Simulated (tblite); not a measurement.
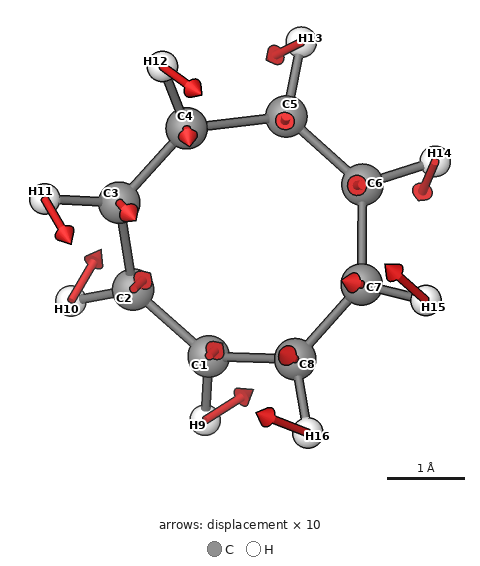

This is a relaxation of C$_{8}$H$_{8}$. The starting structure is drawn; red arrows show the displacements, magnified 10 times. The two geometries are superimposed by the best rigid fit.

Style: ball-and-stick. Shown face on.

The calculation used tblite 0.8.0, GFN2-xTB geometry optimisation, gas phase. 

Q: Which element moves most?

A: Hydrogen: up to 0.10 Å, against 0.05 Å for carbon.

Q: What happened in the run?

A: The atom that moves furthest after the best rigid fit is H16 (0.10 Å). By element the largest moves are H 0.10 Å, C 0.05 Å. Some distances before and after: C6–C7 1.441 → 1.466 Å, C1–C8 1.450 → 1.466 Å, C3–C4 1.343 → 1.327 Å, C2–H10 1.100 → 1.085 Å. Bond angles that change, for instance: C5–C6–H14 117.4° → 119.5°. After 34 geometry steps the energy has fallen by 0.058 eV.

Run time: the GFN2-xTB geometry optimisation behind this (16 atoms in its input) needed 0.11 s on one thread of AMD EPYC 9R45, with a peak memory of 0.18 GiB. The host was shared with other jobs, which can slow a run.
